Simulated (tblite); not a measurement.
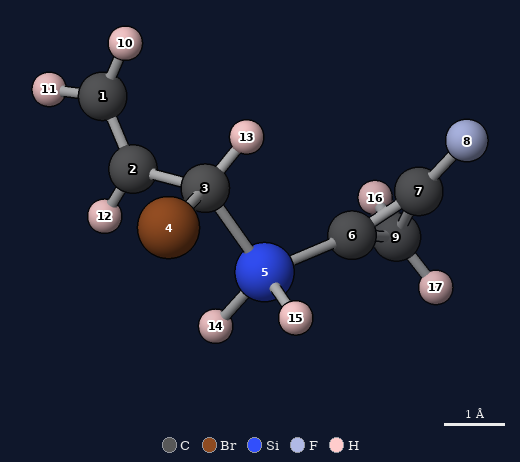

This is the input geometry for a relaxation of C6H8BrFSi. A ball-and-stick model, seen from a free direction.

Method: tblite, GFN2-xTB geometry optimisation, gas phase.

```xyz
17

C    -2.9053    0.5993    0.8818
C    -2.0712    0.5488   -0.1434
C    -1.2127   -0.6310   -0.4527
Br   -2.1327   -1.6746   -1.8089
Si    0.4116   -0.1379   -1.2352
C     1.7850   -0.1550   -0.0107
C     2.5104   -0.7663    0.9337
F     2.6360   -1.9369    1.6300
C     2.9073    0.6205    0.5970
H    -3.0814   -0.2076    1.5907
H    -3.4850    1.5264    1.0125
H    -1.9942    1.4148   -0.7674
H    -0.9560   -1.2130    0.4500
H     0.3254    1.1285   -1.9519
H     0.7206   -1.1780   -2.2202
H     2.6688    1.3522    1.4140
H     3.8663    0.7219    0.0707
```

Where does the relaxation end?

Answer. The largest move after the best rigid fit is that of F8, 2.58 Å. Largest moves by element: F 2.58 Å, H 1.33 Å, C 1.29 Å, Br 1.06 Å, Si 0.28 Å. Near-neighbour distances that change, for instance: C7–F8 1.368 → 1.315 Å, C3–Si5 1.869 → 1.920 Å, C6–C9 1.493 → 1.543 Å, C3–Br4 1.943 → 1.984 Å. Among the angles between lasting bonds that change: F8–C7–C9 153.2° → 143.2°, Br4–C3–H13 113.4° → 104.8°, C7–C9–H16 112.8° → 119.9°. Among other motions, torsion angles change about Si5–C6 by about 55°, C3–Si5 by about 35°, C2–C3 by about 35°. The energy falls by 14.3 kcal/mol in 210 geometry steps. Cost: 3.5 s on 1 thread of Arm Neoverse N1, with other jobs on the host.

The structure at the end:

```xyz
17

C    -2.1663    0.2240    1.2486
C    -1.9082    0.3783   -0.0383
C    -1.2960   -0.6691   -0.8834
Br   -2.3758   -0.9318   -2.5264
Si    0.4611   -0.2089   -1.5063
C     1.4702    0.0367    0.0306
C     1.6154    0.0694    1.3238
F     1.1001   -0.0710    2.5256
C     2.8581    0.3930    0.6040
H    -1.9685   -0.7039    1.7602
H    -2.5743    1.0213    1.8447
H    -2.1179    1.3160   -0.5364
H    -1.3122   -1.6364   -0.3816
H     0.3766    1.0348   -2.2721
H     0.9709   -1.3223   -2.3064
H     3.2028    1.4196    0.5556
H     3.6569   -0.3375    0.5478
```

After the run, drawn alike:

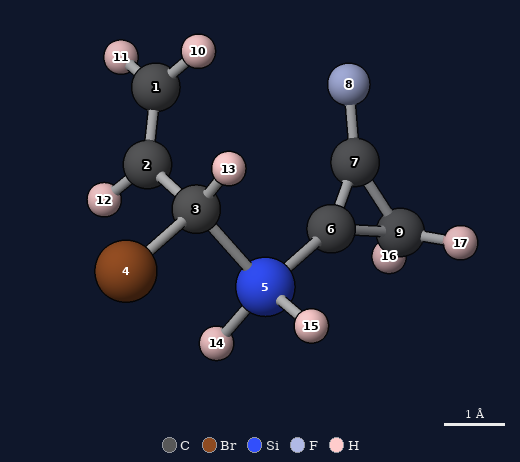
